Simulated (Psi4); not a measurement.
## Excited-state calculation of CH$_{3}$PSi

System: CH$_{3}$PSi.
Method: CIS/pcseg-1, RHF (Psi4 1.11).

The geometry comes from this level: GFN2-xTB.

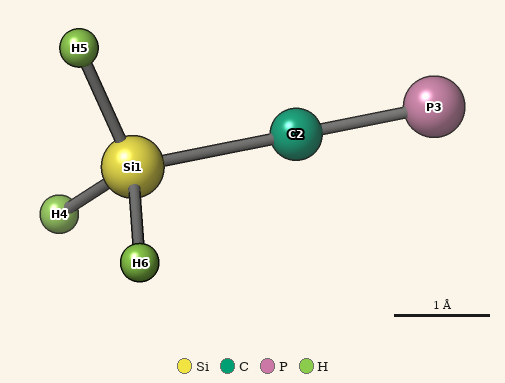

*The structure as given in the input (ball-and-stick view, seen at a tilt; atoms are numbered from 1 in the order of the input).*

## Input (ch3psi.in)
```python
memory 1.6 GB

molecule {
  Si    -0.390150     0.455330    -0.249090
  C      0.719980    -0.840150     0.459520
  P      1.658490    -1.935110     1.057730
  H     -1.575110    -0.211890    -0.794360
  H      0.346350     1.156750    -1.303760
  H     -0.759570     1.375070     0.829960
  symmetry c1
}

set globals {
  basis    pcseg-1
  scf_type pk
  save_jk  true
}

from psi4.driver.procrouting.response.scf_response import tdscf_excitations
E, wfn = energy('scf', return_wfn=True)
states = tdscf_excitations(wfn, states=5, tda=True)
```

Machine: 1 thread of Intel Xeon (Granite Rapids), 12 GiB of memory available, shared host.

Launch command:
```bash
psi4 -i ch3psi.in -o ch3psi.out -n 1
```

## The program's output
```
Psi4 1.11 release

   => Loading Basis Set <=

    Name: PCSEG-1
    Role: ORBITAL
    Keyword: BASIS

         ---------------------------------------------------------
                                   SCF
                              RHF Reference
                        1 Threads,   1525 MiB Core
         ---------------------------------------------------------

  ==> Geometry <==

    Molecular point group: c1
    Full point group: C1

    Geometry (in Angstrom), charge = 0, multiplicity = 1:

       Center              X                  Y                   Z               Mass
    ------------   -----------------  -----------------  -----------------  -----------------
         SI          -1.026728307781     1.198057141461    -0.655032558614    27.976926534650
         C            0.083401692219    -0.097422858539     0.053577441386    12.000000000000
         P            1.021911692219    -1.192382858539     0.651787441386    30.973761998420
         H           -2.211688307781     0.530837141461    -1.200302558614     1.007825032230
         H           -0.290228307781     1.899477141461    -1.709702558614     1.007825032230
         H           -1.396148307781     2.117797141461     0.424017441386     1.007825032230

  Running in c1 symmetry.

  Rotational constants: A =      2.87235  B =      0.08943  C =      0.08943 [cm^-1]
  Rotational constants: A =  86110.74165  B =   2681.19117  C =   2681.16869 [MHz]
  Nuclear repulsion =  112.336026326157139

  Charge       = 0
  Multiplicity = 1
  Electrons    = 38
  Nalpha       = 19
  Nbeta        = 19

  ==> Algorithm <==

  SCF Algorithm Type is PK.
  DIIS enabled.
  MOM disabled.
  Fractional occupation disabled.
  Guess Type is SAD.
  Energy threshold   = 1.00e-06
  Density threshold  = 1.00e-06
  Integral threshold = 1.00e-12

  ==> Primary Basis <==

  Basis Set: PCSEG-1
    Blend: PCSEG-1
    Number of shells: 31
    Number of basis functions: 65
    Number of Cartesian functions: 68
    Spherical Harmonics?: true
    Max angular momentum: 2

  ==> Integral Setup <==

  Using in-core PK algorithm.
   Calculation information:
      Number of atoms:                   6
      Number of AO shells:              31
      Number of primitives:             72
      Number of atomic orbitals:        68
      Number of basis functions:        65

      Integral cutoff                 1.00e-12
      Number of threads:                 1

  Performing in-core PK
  Using 4603170 doubles for integral storage.
  We computed 111249 shell quartets total.
  Whereas there are 123256 unique shell quartets.

  ==> DiskJK: Disk-Based J/K Matrices <==

    J tasked:                  Yes
    K tasked:                  Yes
    wK tasked:                  No
    Memory [MiB]:             1144
    Schwarz Cutoff:          1E-12

  Minimum eigenvalue in the overlap matrix is 6.4911741184E-03.
  Reciprocal condition number of the overlap matrix is 1.4418600557E-03.
    Using symmetric orthogonalization.

  ==> Pre-Iterations <==

  SCF Guess: Superposition of Atomic Densities via on-the-fly atomic UHF (no occupation information).

   -------------------------
    Irrep   Nso     Nmo
   -------------------------
     A         65      65
   -------------------------
    Total      65      65
   -------------------------

  ==> Iterations <==

                        Total Energy        Delta E     RMS |[F,P]|

   @RHF iter SAD:  -668.32970490874573   -6.68330e+02   0.00000e+00
   @RHF iter   1:  -669.09631216899402   -7.66607e-01   4.88263e-03 ADIIS/DIIS
   @RHF iter   2:  -669.12243322776351   -2.61211e-02   4.50150e-03 ADIIS/DIIS
   @RHF iter   3:  -669.17311727847505   -5.06841e-02   5.85115e-04 ADIIS/DIIS
   @RHF iter   4:  -669.17516945665182   -2.05218e-03   1.74227e-04 ADIIS/DIIS
   @RHF iter   5:  -669.17529931793990   -1.29861e-04   4.39346e-05 DIIS
   @RHF iter   6:  -669.17530825031793   -8.93238e-06   1.17027e-05 DIIS
   @RHF iter   7:  -669.17530899280530   -7.42487e-07   2.88493e-06 DIIS
   @RHF iter   8:  -669.17530904597163   -5.31663e-08   5.85969e-07 DIIS
  Energy and wave function converged.

  ==> Post-Iterations <==

    Orbital Energies [Eh]
    ---------------------

    Doubly Occupied:

       1A    -79.928621     2A    -68.766457     3A    -11.254741
       4A     -7.490893     5A     -6.136280     6A     -5.393504
       7A     -5.392319     8A     -5.392318     9A     -4.252089
      10A     -4.251299    11A     -4.251298    12A     -0.959409
      13A     -0.764624    14A     -0.598305    15A     -0.506208
      16A     -0.506147    17A     -0.469804    18A     -0.375694
      19A     -0.375685

    Virtual:

      20A      0.058442    21A      0.058448    22A      0.124572
      23A      0.162553    24A      0.162626    25A      0.203122
      26A      0.218674    27A      0.313001    28A      0.313012
      29A      0.327128    30A      0.412715    31A      0.412736
      32A      0.419350    33A      0.452693    34A      0.635731
      35A      0.635807    36A      0.641736    37A      0.715958
      38A      0.716666    39A      0.716701    40A      0.828614
      41A      0.828637    42A      0.851223    43A      0.851225
      44A      0.973427    45A      0.995649    46A      0.995695
      47A      1.105195    48A      1.197512    49A      1.223231
      50A      1.223327    51A      1.525490    52A      1.996999
      53A      1.997003    54A      2.048300    55A      2.097735
      56A      2.097740    57A      2.269758    58A      2.282150
      59A      2.282351    60A      2.372222    61A      2.372233
      62A      2.578765    63A      2.884299    64A      2.897462
      65A      2.897508

    Final Occupation by Irrep:
              A
    DOCC [    19 ]
    NA   [    19 ]
    NB   [    19 ]

  @RHF Final Energy:  -669.17530904597163

   => Energetics <=

    Nuclear Repulsion Energy =            112.3360263261571390
    One-Electron Energy =               -1148.8912422394178066
    Two-Electron Energy =                 367.3799068672890940
    Total Energy =                       -669.1753090459717441

Computation Completed

Properties will be evaluated at   0.000000,   0.000000,   0.000000 [a0]

Properties computed using the SCF density matrix

 Multipole Moments:

 ------------------------------------------------------------------------------------
     Multipole            Electronic (a.u.)      Nuclear  (a.u.)        Total (a.u.)
 ------------------------------------------------------------------------------------

 L = 1.  Multiply by 2.5417464519 to convert [e a0] to [Debye]
 Dipole X            :          4.5305334           -4.6169329           -0.0863995
 Dipole Y            :         -5.2857433            5.3869126            0.1011693
 Dipole Z            :          2.8884435           -2.9445093           -0.0560658
 Magnitude           :                                                    0.1443727

 ------------------------------------------------------------------------------------

	total time  =          1 seconds =       0.02 minutes

******************************************************************************************
**********                               WARNING                                **********
**********       The names of excited state variables changed between 1.5       **********
**********     and 1.6. For a quick solution, remove the symmetry specifier     **********
**********   from the variable name. For full details, see 'Notes on Psivars'   **********
**********                        in the documentation.                         **********
******************************************************************************************

         ---------------------------------------------------------
                         TDSCF excitation energies
         ---------------------------------------------------------

  ==> Options <==

     Residual threshold  : 1.0000e-04
     Initial guess       : denominators
     Reference           : RHF
     Solver type         : TDA (Davidson)

  ==> Requested Excitations <==

      5 singlet states with A symmetry

  ==> Seeking the lowest 5 singlet states with A symmetry

                         Generalized Davidson Solver

  ==> Options <==

    Max number of iterations        = 60
    Eigenvector tolerance           = 1.0000e-04
    Max number of expansion vectors = 1000

  => Iterations <=
                           Max[D[value]]     Max[|R|]   # vectors
  DavidsonSolver iter   1:   2.80641e-01  1.04027e-01     20
  DavidsonSolver iter   2:   2.34561e-02  2.72003e-02     25
  DavidsonSolver iter   3:   9.80213e-04  7.64611e-03     30
  DavidsonSolver iter   4:   6.20321e-05  2.30787e-03     35
  DavidsonSolver iter   5:   3.82523e-06  5.12846e-04     40
  DavidsonSolver iter   6:   2.05096e-07  1.34048e-04     42
  DavidsonSolver iter   7:   1.30378e-08  4.95144e-05     44      Converged

******************************************************************************************
**********                               WARNING                                **********
**********  Length-gauge rotatory strengths are **NOT** gauge-origin invariant  **********
******************************************************************************************

                                    Excitation Energy         Total Energy        Oscillator Strength             Rotatory Strength
     #   Sym: GS->ES (Trans)        au              eV              au          au (length)    au (velocity)    au (length)    au (velocity)
    ---- -------------------- --------------- --------------- --------------- --------------- --------------- --------------- ---------------
     1        A->A (1 A)       0.14021         3.81523        -669.03510       0.0000          0.0000          0.0000          0.0000
     2        A->A (1 A)       0.15248         4.14912        -669.02283       0.0002          0.0003         -0.0000         -0.0000
     3        A->A (1 A)       0.15248         4.14913        -669.02283       0.0002          0.0003          0.0000          0.0000
     4        A->A (1 A)       0.25613         6.96973        -668.91918       0.0252          0.0063          0.0000          0.0000
     5        A->A (1 A)       0.25614         6.96988        -668.91917       0.0252          0.0063         -0.0000         -0.0000

Contributing excitations
Only contributions with abs(coeff) > 1.00e-01 will be printed:

Excited State    1 (1 A):   0.14021 au   324.97 nm f = 0.0000
  Sums of squares: Xssq =  1.000000e+00
     18a  ->  21a     0.682609 (46.595%)
     19a  ->  20a    -0.683147 (46.669%)

Excited State    2 (1 A):   0.15248 au   298.82 nm f = 0.0002
  Sums of squares: Xssq =  1.000000e+00
     18a  ->  20a     0.389318 (15.157%)
     18a  ->  21a    -0.568421 (32.310%)
     19a  ->  20a    -0.567985 (32.261%)
     19a  ->  21a    -0.389347 (15.159%)

Excited State    3 (1 A):   0.15248 au   298.82 nm f = 0.0002
  Sums of squares: Xssq =  1.000000e+00
     18a  ->  20a     0.568226 (32.288%)
     18a  ->  21a     0.389483 (15.170%)
     19a  ->  20a     0.389183 (15.146%)
     19a  ->  21a    -0.568180 (32.283%)

Excited State    4 (1 A):   0.25613 au   177.89 nm f = 0.0252
  Sums of squares: Xssq =  1.000000e+00
     13a  ->  20a    -0.122331 ( 1.496%)
     17a  ->  20a    -0.952398 (90.706%)
     17a  ->  24a     0.108843 ( 1.185%)
     17a  ->  31a     0.112519 ( 1.266%)
     18a  ->  25a    -0.111074 ( 1.234%)

Excited State    5 (1 A):   0.25614 au   177.89 nm f = 0.0252
  Sums of squares: Xssq =  1.000000e+00
     13a  ->  21a     0.122335 ( 1.497%)
     17a  ->  21a     0.952375 (90.702%)
     17a  ->  23a    -0.108959 ( 1.187%)
     17a  ->  30a    -0.112497 ( 1.266%)
     19a  ->  25a     0.111087 ( 1.234%)

******************************************************************************************
**********                               WARNING                                **********
**********       The names of excited state variables changed between 1.5       **********
**********     and 1.6. For a quick solution, remove the symmetry specifier     **********
**********   from the variable name. For full details, see 'Notes on Psivars'   **********
**********                        in the documentation.                         **********
******************************************************************************************

    Psi4 run time: 0:00:01.83
```

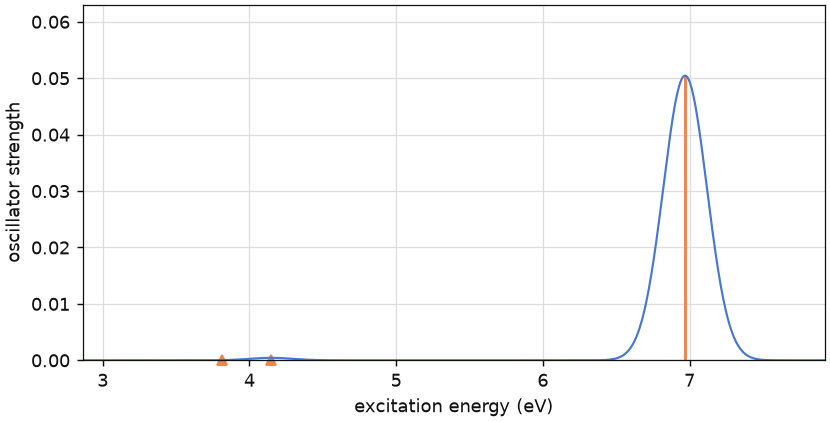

*Computed excitations as sticks (degenerate states added up, dark ones marked on the axis), with a Gaussian envelope of 0.35 eV full width at half maximum, scaled to the tallest.*

Of the 5 states the lowest lies at 3.82 eV (f = 0.000); the strongest line is at 6.97 eV, or 178 nm (f = 0.050, summed over 2 states that lie within 0.004 eV).

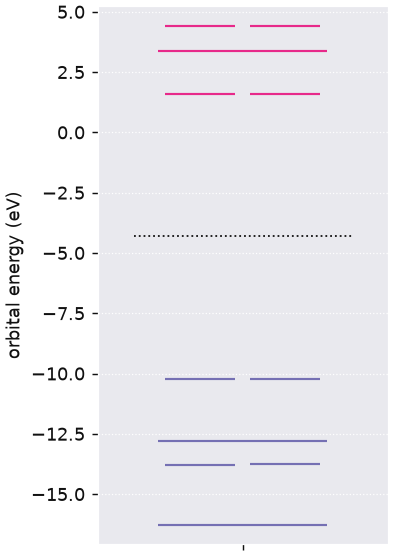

*Orbital energies near the frontier (SCF reference); the dotted line parts filled from empty levels, and levels within 0.02 eV of each other stand side by side.*

Highest filled −10.22 eV, lowest empty 1.59 eV, 11.81 eV apart.

## Results in brief

| quantity | value |
| --- | --- |
| outcome | converged |
| total energy | −669.175309 hartree |
| basis functions | 65 |
| HOMO of the SCF reference | −10.22 eV |
| LUMO of the SCF reference | 1.59 eV |
| lowest excitation | 3.82 eV |
| wall time | 3 s |
| peak memory | 0.24 GiB |
